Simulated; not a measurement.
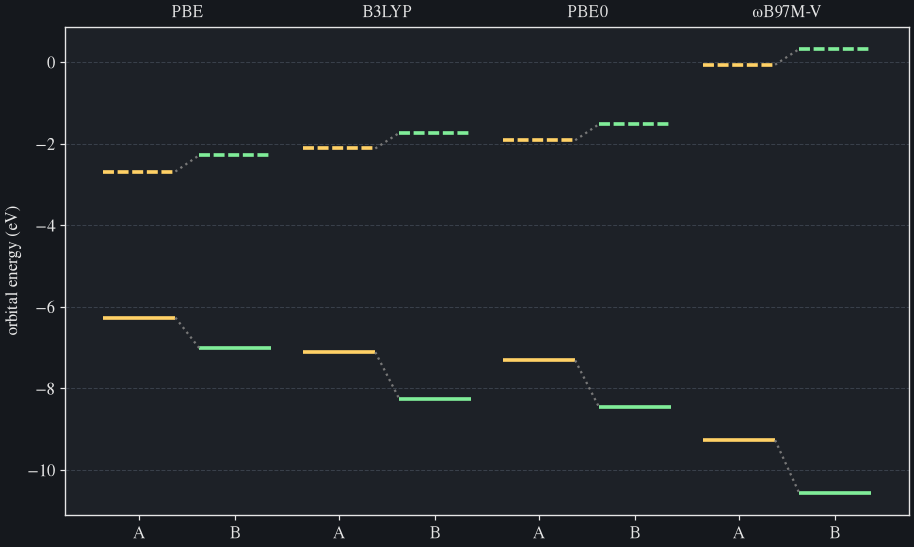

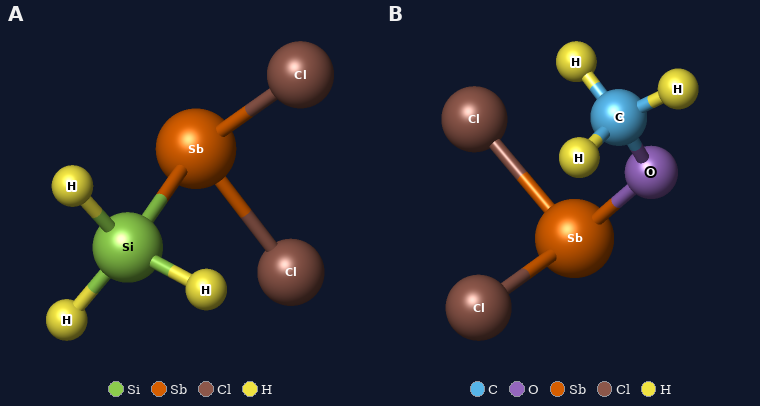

One change: A, SiSbH₃Cl₂ (SMILES [SiH3][Sb]([Cl])[Cl]), becomes B, CH₃Cl₂OSb (SMILES C[O][Sb]([Cl])[Cl]). SiH₃ on Sb is replaced by CH₃O (bound through O). HOMO (solid) and LUMO (dashed) computed in def2-TZVPP at PBE0-D4/def2-TZVP geometries, both minima by their frequencies, gas phase. Empty levels above zero depend strongly on the basis.

What does the change do to HOMO and LUMO?

Answer. PBE: the HOMO falls by 0.75 eV, the LUMO rises by 0.40 eV, and the separation goes from 3.58 to 4.74 eV. B3LYP: the HOMO falls by 1.15 eV, the LUMO rises by 0.38 eV, and the separation goes from 4.99 to 6.52 eV. PBE0: the HOMO falls by 1.15 eV, the LUMO rises by 0.40 eV, and the separation goes from 5.40 to 6.95 eV. ωB97M-V: the HOMO falls by 1.29 eV, the LUMO rises by 0.38 eV, and the separation goes from 9.21 to 10.88 eV.

Do the functionals agree on the effect?

Answer. They agree on the direction for both levels; the HOMO shift lies between −1.29 and −0.75 eV and the LUMO shift between 0.38 and 0.40 eV, while the separations themselves differ by up to 6.1 eV between functionals.

Caveats: core potentials past krypton; spin-orbit coupling is left out, and with Sb it can shift these values; one conformer of each flexible molecule.
